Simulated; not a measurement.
**Run report: B$_{32}$FP$_{32}$, geometry relaxation (part 1 of 3)**

- system: B$_{32}$FP$_{32}$ (defect cell, 65 atoms in the cell)
- method: DFT, PBEsol, PAW, plane waves

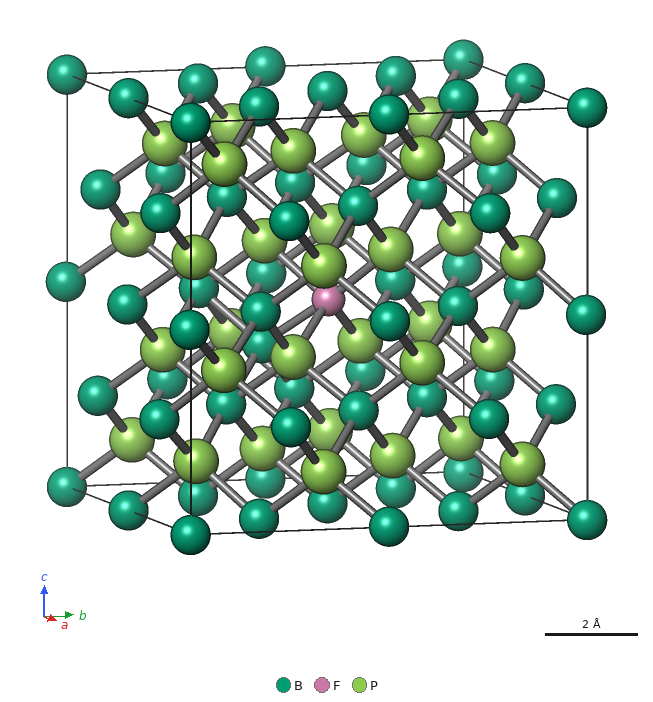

The starting structure (ball-and-stick view of the cell of the calculation, seen slightly off an axis).

Summary:

| quantity | value |
| --- | --- |
| outcome | converged |
| electrons treated | 263 |
| free energy | −29390.6718 eV |
| Fermi energy | 10.187 eV |
| net moment of the cell | 1.00 μB |
| largest force (length of the vector) at the end | 0.029 eV/Å |
| hardware | 8 threads of Intel Xeon @ 2.50GHz, 14 GiB of memory available, shared host |
| wall time | 3 min (CPU time 21 min) |
| peak memory | 2 GiB |

Notes:

The k-point mesh is coarse for a cell of this size, so the results may not be converged.

The input:
```yaml
crystal:
  lattice:
    - [9.040378, 0.000000, 0.000000]
    - [0.000000, 9.040378, 0.000000]
    - [0.000000, 0.000000, 9.040378]
  atoms:
    - { symbol: B, position: [0.000847, 0.998960, 0.999069] }
    - { symbol: B, position: [0.000675, 0.996319, 0.496829] }
    - { symbol: B, position: [0.003828, 0.498498, 0.001555] }
    - { symbol: B, position: [0.002472, 0.501082, 0.499390] }
    - { symbol: B, position: [0.500316, 0.998530, 0.000385] }
    - { symbol: B, position: [0.499190, 0.995817, 0.500019] }
    - { symbol: B, position: [0.499311, 0.500474, 0.999426] }
    - { symbol: B, position: [0.250173, 0.251731, 0.997648] }
    - { symbol: B, position: [0.248195, 0.254542, 0.500906], spin: 0.083 }
    - { symbol: B, position: [0.248340, 0.751297, 0.997578] }
    - { symbol: B, position: [0.248475, 0.749686, 0.502072] }
    - { symbol: B, position: [0.752099, 0.249109, 0.000489] }
    - { symbol: B, position: [0.749854, 0.253926, 0.502438] }
    - { symbol: B, position: [0.751927, 0.751933, 0.000682] }
    - { symbol: B, position: [0.753634, 0.750527, 0.498320] }
    - { symbol: B, position: [0.248977, 0.999491, 0.249171] }
    - { symbol: B, position: [0.249597, 0.005948, 0.749393] }
    - { symbol: B, position: [0.249484, 0.494697, 0.249591], spin: 0.083 }
    - { symbol: B, position: [0.248794, 0.497053, 0.748512] }
    - { symbol: B, position: [0.747697, 0.999162, 0.250399] }
    - { symbol: B, position: [0.753239, 0.000012, 0.751121] }
    - { symbol: B, position: [0.750271, 0.500825, 0.253633] }
    - { symbol: B, position: [0.748653, 0.499885, 0.749978] }
    - { symbol: B, position: [0.003738, 0.251201, 0.251696] }
    - { symbol: B, position: [0.999956, 0.247729, 0.751452] }
    - { symbol: B, position: [0.001290, 0.751395, 0.253399] }
    - { symbol: B, position: [0.999921, 0.754681, 0.752235] }
    - { symbol: B, position: [0.499698, 0.244870, 0.248657], spin: 0.083 }
    - { symbol: B, position: [0.498934, 0.246975, 0.751729] }
    - { symbol: B, position: [0.502094, 0.750436, 0.247948] }
    - { symbol: B, position: [0.498477, 0.751615, 0.751095] }
    - { symbol: B, position: [0.375838, 0.373452, 0.377578], spin: 0.083 }
    - { symbol: F, position: [0.501599, 0.502364, 0.494011], spin: 0.083 }
    - { symbol: P, position: [0.127451, 0.123522, 0.123583] }
    - { symbol: P, position: [0.124390, 0.127334, 0.621118] }
    - { symbol: P, position: [0.124318, 0.623910, 0.127032] }
    - { symbol: P, position: [0.121783, 0.629589, 0.623316] }
    - { symbol: P, position: [0.630111, 0.128428, 0.130099] }
    - { symbol: P, position: [0.628715, 0.124170, 0.624626] }
    - { symbol: P, position: [0.622984, 0.626212, 0.124845] }
    - { symbol: P, position: [0.622281, 0.621712, 0.624945], spin: 0.083 }
    - { symbol: P, position: [0.375663, 0.375150, 0.122233], spin: 0.083 }
    - { symbol: P, position: [0.376798, 0.380174, 0.626372], spin: 0.083 }
    - { symbol: P, position: [0.370855, 0.877346, 0.127933] }
    - { symbol: P, position: [0.373284, 0.873866, 0.624907] }
    - { symbol: P, position: [0.877563, 0.372625, 0.124787] }
    - { symbol: P, position: [0.875172, 0.374349, 0.623605] }
    - { symbol: P, position: [0.876224, 0.874667, 0.124090] }
    - { symbol: P, position: [0.874387, 0.875666, 0.624490] }
    - { symbol: P, position: [0.376237, 0.123290, 0.371201], spin: 0.083 }
    - { symbol: P, position: [0.374004, 0.129248, 0.870803] }
    - { symbol: P, position: [0.374463, 0.622112, 0.374375], spin: 0.083 }
    - { symbol: P, position: [0.379598, 0.629525, 0.874039] }
    - { symbol: P, position: [0.870742, 0.123305, 0.378993] }
    - { symbol: P, position: [0.876233, 0.123185, 0.879653] }
    - { symbol: P, position: [0.873561, 0.622509, 0.379506] }
    - { symbol: P, position: [0.874325, 0.622499, 0.875949] }
    - { symbol: P, position: [0.122821, 0.374447, 0.378252], spin: 0.083 }
    - { symbol: P, position: [0.129436, 0.376740, 0.875985] }
    - { symbol: P, position: [0.124083, 0.875232, 0.378473] }
    - { symbol: P, position: [0.123853, 0.875239, 0.873438] }
    - { symbol: P, position: [0.627115, 0.373680, 0.373669], spin: 0.083 }
    - { symbol: P, position: [0.625456, 0.374792, 0.873464] }
    - { symbol: P, position: [0.624482, 0.878347, 0.373016] }
    - { symbol: P, position: [0.630087, 0.875927, 0.874847] }
  symmetry: { detect: false }
kpoints:
  mp_grid: { grid: [1, 1, 1], shift: [0.25, 0.25, 0.25] }
hamiltonian:
  xc: pbesol
magnetization:
  spin_polarized: true
scf:
  occupations: { method: fermi_dirac, width: 0.01 }
relax:
  f_tol: 0.03
  max_steps: 80
  escape_saddle: false
  adjacent_minimum: "off"
output:
  forces: true
  eigenvalues: true
  populations: true
```

Run as:
```bash
dft run in.yaml --threads 8 --pin off --max-ram 13300MiB --runs-dir r --events-out ev --progress --plain
```

Log:
```
Pseudopotentials: kind: paw
Functional definition: PBEsol
  exchange = pbesol_x
  correlation = pbesol_c
Crystal: 65 atoms, lattice volume = 738.856 Å³
Basis set: ecut = 420 eV, 14411 PW (Γ), exchange–correlation on 128×128×128 points (8 copies of the dense FFT grid, shifted against one another)
Bands: 197, of which v1, the nominal top of the filled ones, is band 132 counted from 1 (131 counted from 0)
Symmetry: 1 space group operations
k-points: 1
Non-local potential: B, projectors of the file, l = 0: 2, l = 1: 2, l = 2: 1
Non-local potential: F, projectors of the file, l = 0: 2, l = 1: 2, l = 2: 1
Non-local potential: P, projectors of the file, l = 0: 2, l = 1: 2, l = 2: 2
PAW form: soft (Blöchl's): semilocal exchange-correlation on the pseudo side does not see the compensation charge
PAW frozen core: B, regenerated for the run's functional, and the local potential with it (the file was generated under x = pbe(κ = 0.804, μ = 0.2195149727645171), c = pbe(β = 0.06672455060314922))
PAW frozen core: F, regenerated for the run's functional, and the local potential with it (the file was generated under x = pbe(κ = 0.804, μ = 0.2195149727645171), c = pbe(β = 0.06672455060314922))
PAW frozen core: P, regenerated for the run's functional, and the local potential with it (the file was generated under x = pbe(κ = 0.804, μ = 0.2195149727645171), c = pbe(β = 0.06672455060314922))
PAW one-centre angular grid: B, 110 points (default); XC on 64 Gauss nodes
PAW one-centre angular grid: F, 110 points (default); XC on 64 Gauss nodes
PAW one-centre angular grid: P, 110 points (default); XC on 64 Gauss nodes
Initial density: superposition of atomic densities (chi_scale 0.1, normalization cell, long waves 10 % of neutral atoms (reshape's long-wave potential 1.10 eV rms, cloud 1.41 Å wide))
Starting moments: Σ|m| = 0.996 μB on 12 of 65 sites
Initial wavefunctions: pseudopotential atomic-orbital guess
Functional: x = pbesol(κ = 0.804, μ = 0.12345679012345678), c = pbesol(β = 0.046)
SCF iter   1: F=—  HF=-29449.454413 eV  |F-HF|=—  |Δ(HF+E_count)|=         —  Δρ=8.74e-2 (↑8.74e-2 ↓8.61e-2)  dr2=4.41e2  dr2_m=1.57e-2  M=0.551 μB ∫|m|=0.574 μB  β_m=0.30  ethr=3.10e-3  ⟨swp⟩=8.0  Hψ=2010  notcnv=0  defer=32
preconditioner: auto → Kerker (q_TF=auto, 2.297 Å⁻¹)  [metal: Δε(μ)=0.021 eV  Ē_g=10.929 eV  σ=0.010 eV  W_gap=0.48  n_scr=146 (ndim 8)  ℏωp=22.2 eV  f_vac=0.000  D(μ)=46.78/eV (n_scr^D=460)]
spin=Collinear: Kerker preconditioning applied to the charge; magnetization (m = ρ↑ − ρ↓) channel mixes plain (no charge-response kernel on spin).
SCF iter   2: F=—  HF=-29401.141192 eV  |F-HF|=—  |Δ(HF+E_count)|=    4.83e1  Δρ=3.57e-2 (↑3.57e-2 ↓3.54e-2)  dr2=1.03e2  dr2_m=1.13e-2  M=0.390 μB ∫|m|=0.429 μB  β_m=0.30  ethr=3.10e-3  ⟨swp⟩=6.0  Hψ=1428  notcnv=0  defer=118
SCF iter   3: F=—  HF=-29387.676498 eV  |F-HF|=—  |Δ(HF+E_count)|=    1.35e1  Δρ=2.27e-2 (↑2.27e-2 ↓2.26e-2)  dr2=4.47e1  dr2_m=7.76e-3  M=0.818 μB ∫|m|=0.827 μB  β_m=0.30  ethr=3.10e-3  ⟨swp⟩=6.0  Hψ=676  notcnv=0  defer=118
SCF iter   4: F=—  HF=-29380.211987 eV  |F-HF|=—  |Δ(HF+E_count)|=    7.46e0  Δρ=1.21e-2 (↑1.21e-2 ↓1.03e-2)  dr2=4.27e0  dr2_m=1.87e-2  M=0.865 μB ∫|m|=0.883 μB  β_m=0.30  ethr=3.10e-3  ⟨swp⟩=8.0  Hψ=796  notcnv=0  defer=116
SCF iter   5: F=—  HF=-29379.560508 eV  |F-HF|=—  |Δ(HF+E_count)|=   6.51e-1  Δρ=6.57e-3 (↑6.57e-3 ↓6.33e-3)  dr2=2.01e0  dr2_m=3.43e-2  M=1.072 μB ∫|m|=1.086 μB  β_m=0.30  ethr=1.62e-3  ⟨swp⟩=3.5  Hψ=483  notcnv=0  defer=116
SCF iter   6: F=—  HF=-29379.320322 eV  |F-HF|=—  |Δ(HF+E_count)|=   2.40e-1  Δρ=7.23e-3 (↑5.47e-3 ↓7.23e-3)  dr2=1.03e0  dr2_m=1.75e-1  M=2.674 μB ∫|m|=2.676 μB  β_m=1.00  ethr=7.65e-4  ⟨swp⟩=2.0  Hψ=556  notcnv=0  defer=116
SCF iter   7: F=—  HF=-29379.383806 eV  |F-HF|=—  |Δ(HF+E_count)|=   6.35e-2  Δρ=3.47e-3 (↑3.26e-3 ↓3.47e-3)  dr2=4.59e-1  dr2_m=1.88e-2  M=3.000 μB ∫|m|=3.054 μB  β_m=0.30  ethr=3.91e-4  ⟨swp⟩=2.5  Hψ=439  notcnv=0  defer=116
SCF iter   8: F=—  HF=-29379.332865 eV  |F-HF|=—  |Δ(HF+E_count)|=   5.09e-2  Δρ=1.95e-3 (↑1.95e-3 ↓1.38e-3)  dr2=4.54e-2  dr2_m=1.22e-2  M=2.993 μB ∫|m|=3.061 μB  β_m=0.30  ethr=1.75e-4  ⟨swp⟩=4.5  Hψ=672  notcnv=0  defer=116
Mixer restart at iter 8: flushing history
spin-set hold released at iteration 8 (site moments contracting): the magnetisation degrees of freedom join the quasi-Newton model from the next iteration; the mixer history was flushed
SCF iter   9: F=—  HF=-29379.339337 eV  |F-HF|=—  |Δ(HF+E_count)|=   6.47e-3  Δρ=1.38e-3 (↑1.38e-3 ↓1.18e-3)  dr2=2.74e-2  dr2_m=7.97e-3  M=2.997 μB ∫|m|=3.078 μB  β_m=0.65  ethr=1.73e-5  ⟨swp⟩=3.5  Hψ=539  notcnv=0  defer=116
preconditioner: auto → Resta (q_TF=auto, 2.297 Å⁻¹)  ε∞=5.1  [insulator: Δε(μ)=0.130 eV  Ē_g=10.886 eV  σ=0.010 eV  W_gap=1.00  n_scr=146 (ndim 8)  ℏωp=22.1 eV  f_vac=0.000  D(μ)=0.30/eV (n_scr^D=0)  ε∞_Penn≈5.1]
spin=Collinear: Resta preconditioning applied to the charge; magnetization (m = ρ↑ − ρ↓) channel mixes plain (no charge-response kernel on spin).
SCF iter  10: F=—  HF=-29379.350213 eV  |F-HF|=—  |Δ(HF+E_count)|=   1.09e-2  Δρ=8.14e-4 (↑8.14e-4 ↓4.46e-4)  dr2=9.62e-3  dr2_m=4.56e-4  M=3.000 μB ∫|m|=3.119 μB  β_m=0.58  ethr=1.04e-5  ⟨swp⟩=5.5  Hψ=596  notcnv=0  defer=116
SCF iter  11: F=—  HF=-29379.349239 eV  |F-HF|=—  |Δ(HF+E_count)|=   9.74e-4  Δρ=1.59e-4 (↑1.02e-4 ↓1.59e-4)  dr2=2.99e-4  dr2_m=6.65e-5  M=3.000 μB ∫|m|=3.129 μB  β_m=0.73  ethr=3.66e-6  ⟨swp⟩=3.5  Hψ=686  notcnv=0  defer=116
SCF iter  12: F=—  HF=-29379.349290 eV  |F-HF|=—  |Δ(HF+E_count)|=   5.15e-5  Δρ=4.77e-5 (↑3.19e-5 ↓4.77e-5)  dr2=3.68e-5  dr2_m=2.65e-6  M=3.000 μB ∫|m|=3.131 μB  β_m=0.77  ethr=1.14e-7  ⟨swp⟩=2.0  Hψ=629  notcnv=0  defer=116
SCF iter  13: F=-29379.349295 eV  HF=-29379.349295 eV  |F-HF|=5.72e-8  |Δ(HF+E_count)|=   4.93e-6  Δρ=8.95e-6 (↑7.95e-6 ↓8.95e-6)  dr2=2.20e-6  dr2_m=1.26e-7  M=3.000 μB ∫|m|=3.131 μB  ethr=8.56e-9  ⟨swp⟩=23.0  Hψ=2933  notcnv=0
SCF 1 converged in 13 iterations: F = -29379.349295 eV  dr2 = 2.20e-6
  greatest PAW one-centre occupation: 0.960 electrons in one spin orbital (limit 2), on the F atom at site 32 (counted from 0), in its partial waves of l = 0
relax step   1: F+E_penalty+E_count = -29379.34929519 eV  Δ(F+E_penalty+E_count) = +0.000e0 eV  max|allowed force component| = 3.422e0 eV/Å  Δτ_max = 0.0000 Å  (13 SCF iters, dr2 threshold 2.25e-5 eV, accepted)
Initial density: handed on by an earlier stage of this run
Starting moments: Σ|m| = 0.996 μB on 12 of 65 sites; this step starts from the density that it was given
Initial wavefunctions: those handed on with the density
iter 1 solved again at ethr=1.28e-3 eV; its pass at ethr=3.10e-3 eV (dr2=3.37e0 eV) is discarded
SCF iter   1: F=—  HF=-29382.591602 eV  |F-HF|=—  |Δ(HF+E_count)|=         —  Δρ=9.52e-3 (↑8.04e-3 ↓9.52e-3)  dr2=3.40e0  dr2_m=2.08e-1  M=1.073 μB ∫|m|=1.455 μB  β_m=0.30  ethr=1.28e-3  ⟨swp⟩=1.0  Hψ=1393  notcnv=0  defer=116
preconditioner: auto → Resta (q_TF=auto, 2.297 Å⁻¹)  ε∞=5.3  [insulator: Δε(μ)=0.065 eV  Ē_g=10.698 eV  σ=0.010 eV  W_gap=0.93  n_scr=146 (ndim 8)  ℏωp=22.1 eV  f_vac=0.000  D(μ)=7.04/eV (n_scr^D=26)  ε∞_Penn≈5.3]
spin=Collinear: Resta preconditioning applied to the charge; magnetization (m = ρ↑ − ρ↓) channel mixes plain (no charge-response kernel on spin).
SCF iter   2: F=—  HF=-29382.337806 eV  |F-HF|=—  |Δ(HF+E_count)|=   2.54e-1  Δρ=4.12e-3 (↑3.23e-3 ↓4.12e-3)  dr2=3.21e-1  dr2_m=3.34e-2  M=2.999 μB ∫|m|=3.090 μB  β_m=0.31  ethr=1.28e-3  ⟨swp⟩=2.0  Hψ=303  notcnv=0  defer=116
SCF iter   3: F=—  HF=-29382.296566 eV  |F-HF|=—  |Δ(HF+E_count)|=   4.12e-2  Δρ=2.96e-3 (↑2.34e-3 ↓2.96e-3)  dr2=1.36e-1  dr2_m=1.85e-2  M=2.998 μB ∫|m|=3.100 μB  β_m=0.65  ethr=1.22e-4  ⟨swp⟩=2.0  Hψ=466  notcnv=0  defer=116
SCF iter   4: F=—  HF=-29382.273436 eV  |F-HF|=—  |Δ(HF+E_count)|=   2.31e-2  Δρ=3.18e-4 (↑3.18e-4 ↓3.03e-4)  dr2=2.33e-3  dr2_m=1.71e-4  M=2.999 μB ∫|m|=3.132 μB  β_m=0.68  ethr=5.19e-5  ⟨swp⟩=3.0  Hψ=562  notcnv=0  defer=116
relax step   2: F+E_penalty+E_count = -29382.27382621 eV  Δ(F+E_penalty+E_count) = -2.925e0 eV  max|allowed force component| = 2.103e0 eV/Å  Δτ_max = 0.1949 Å  (8 SCF iters, dr2 threshold 1.00e-4 eV, accepted)
preconditioner: auto → Resta (q_TF=auto, 2.297 Å⁻¹)  ε∞=5.3  [insulator: Δε(μ)=0.221 eV  Ē_g=10.689 eV  σ=0.010 eV  W_gap=1.00  n_scr=146 (ndim 8)  ℏωp=22.1 eV  f_vac=0.000  D(μ)=0.00/eV (n_scr^D=0)  ε∞_Penn≈5.3]
spin=Collinear: Resta preconditioning applied to the charge; magnetization (m = ρ↑ − ρ↓) channel mixes plain (no charge-response kernel on spin).
relax step   3: F+E_penalty+E_count = -29383.98951225 eV  Δ(F+E_penalty+E_count) = -1.716e0 eV  max|allowed force component| = 3.119e0 eV/Å  Δτ_max = 0.1970 Å  (16 SCF iters, dr2 threshold 1.00e-4 eV, accepted)
preconditioner: auto → Resta (q_TF=auto, 2.297 Å⁻¹)  ε∞=5.3  [insulator: Δε(μ)=0.228 eV  Ē_g=10.688 eV  σ=0.010 eV  W_gap=1.00  n_scr=146 (ndim 8)  ℏωp=22.1 eV  f_vac=0.000  D(μ)=0.00/eV (n_scr^D=0)  ε∞_Penn≈5.3]
spin=Collinear: Resta preconditioning applied to the charge; magnetization (m = ρ↑ − ρ↓) channel mixes plain (no charge-response kernel on spin).
relax step   4: F+E_penalty+E_count = -29384.97317277 eV  Δ(F+E_penalty+E_count) = -9.837e-1 eV  max|allowed force component| = 2.585e0 eV/Å  Δτ_max = 0.1913 Å  (9 SCF iters, dr2 threshold 1.00e-4 eV, accepted)
preconditioner: auto → Resta (q_TF=auto, 2.297 Å⁻¹)  ε∞=5.2  [insulator: Δε(μ)=0.076 eV  Ē_g=10.712 eV  σ=0.010 eV  W_gap=0.96  n_scr=146 (ndim 8)  ℏωp=22.1 eV  f_vac=0.000  D(μ)=4.26/eV (n_scr^D=18)  ε∞_Penn≈5.2]
spin=Collinear: Resta preconditioning applied to the charge; magnetization (m = ρ↑ − ρ↓) channel mixes plain (no charge-response kernel on spin).
relax step   5: F+E_penalty+E_count = -29386.00569395 eV  Δ(F+E_penalty+E_count) = -1.033e0 eV  max|allowed force component| = 1.657e0 eV/Å  Δτ_max = 0.1915 Å  (7 SCF iters, dr2 threshold 1.00e-4 eV, accepted)
preconditioner: auto → Resta (q_TF=auto, 2.297 Å⁻¹)  ε∞=5.2  [insulator: Δε(μ)=0.051 eV  Ē_g=10.758 eV  σ=0.010 eV  W_gap=0.85  n_scr=146 (ndim 8)  ℏωp=22.1 eV  f_vac=0.000  D(μ)=13.52/eV (n_scr^D=80)  ε∞_Penn≈5.2]
spin=Collinear: Resta preconditioning applied to the charge; magnetization (m = ρ↑ − ρ↓) channel mixes plain (no charge-response kernel on spin).
```
